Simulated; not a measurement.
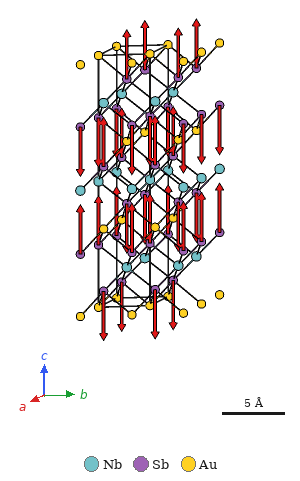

A relaxation of a crystal of NbSb$_{2}$Au (built on the SnTe2Pb-166 type type). The starting structure is drawn; red arrows show the displacements (the part carried along by the change of the cell is left out), magnified 200 times.

A ball-and-stick model of the conventional cell (3 times the calculation's cell), repeated 2 × 2 × 1 with one cell outlined, seen slightly off an axis. Lengths and directions refer to the drawn axes.

The calculation used DFT, PBEsol, plane waves, PAW.

The input:
```yaml
crystal:
  lattice:
    - [2.11831128, 1.22300759, 6.92297987]
    - [-2.11831128, 1.22300759, 6.92297987]
    - [0.0, -2.44601518, 6.92297987]
  atoms:
    - { symbol: Nb, position: [0.5, 0.5, 0.5] }
    - { symbol: Sb, position: [0.24747241, 0.24747241, 0.24747241] }
    - { symbol: Sb, position: [0.75252759, 0.75252759, 0.75252759] }
    - { symbol: Au, position: [0.0, 0.0, 0.0] }
kpoints:
  mp_grid: { grid: [6, 6, 6] }
hamiltonian:
  xc: pbesol
scf:
  occupations: { method: fermi_dirac, width: 0.03 }
relax:
  f_tol: 0.01
  cell: {}
  max_steps: 120
```

Launched with:
```bash
dft run input.yaml --threads 2 --pin off --max-ram 2211MiB --backend cpu --events-out ev --progress --plain --runs-dir out
```

### Describe the change and its energy.

The energy falls by 1.759 eV per cell of the calculation in 11 accepted moves (13 points after the start). Largest force component: 0.18 eV/Å at the start, 0.0063 eV/Å at the end. The pressure goes from −11.07 to −0.01 GPa. The SCF was repeated twice at an unchanged geometry on a basis and grid sized afresh for the cell, which shifted the energy by 25.8 meV per cell of the calculation at most. The largest moves relative to the cell, 0.021 Å, are those of Sb2 and Sb3. Sb2 goes along +c. Au and Nb stay in place. The volume changes by −22.4 %, with a = b 4.237 → 3.377 Å (−20.3 %), c 20.769 → 25.379 Å (+22.2 %). Near-neighbour distances that change, for instance: Nb1–Sb2 2.966 → 2.845 Å, Sb2–Au4 3.027 → 2.909 Å. Among the angles between lasting bonds that change: Sb2–Nb1–Sb2 91.1° → 72.8°, Sb2–Nb1–Sb3 88.9° → 107.2°, Nb1–Sb3–Nb1 91.1° → 72.8°. The space group stays R-3m (No. 166). Cost: 87 s on 2 threads of Intel(R) Xeon(R) Processor @ 2.50GHz (Skylake/Cascade Lake), on a shared host, peak memory 0.5 GiB.
